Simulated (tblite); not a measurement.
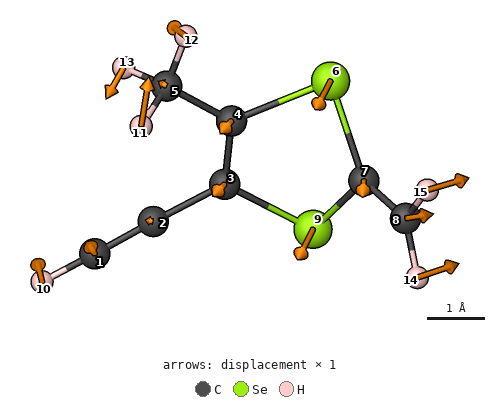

This is a relaxation of C₇H₆Se₂. The starting structure is drawn; orange arrows show the displacements, at their true length. The two geometries are superimposed by the best rigid fit.

A ball-and-stick model, seen at a tilt.

All numbers below come from GFN2-xTB geometry optimisation, gas phase in tblite. 

Q: What happened in the run?

A: The largest moves after the best rigid fit, 1.05 Å, are those of Se6, Se9 and H12. By element the largest moves are Se 1.05 Å, H 1.05 Å, C 0.58 Å. Near-neighbour distances that change, for instance: C2–C3 1.448 → 1.405 Å, C1–H10 1.071 → 1.049 Å, C4–Se6 1.921 → 1.903 Å, C5–H12 1.107 → 1.091 Å. Bond angles that change, for instance: C4–Se6–C7 85.4° → 94.0°, C3–Se9–C7 84.7° → 93.1°, H14–C8–H15 120.0° → 117.1°. Among other motions, torsion angles change about C4–C5 by about 60°, Se6–C7 by about 50°, C7–Se9 by about 50°. After 121 geometry steps the energy has fallen by 0.466 eV. Cost: 0.83 s on 1 thread of Arm Neoverse V2, with other jobs on the host.
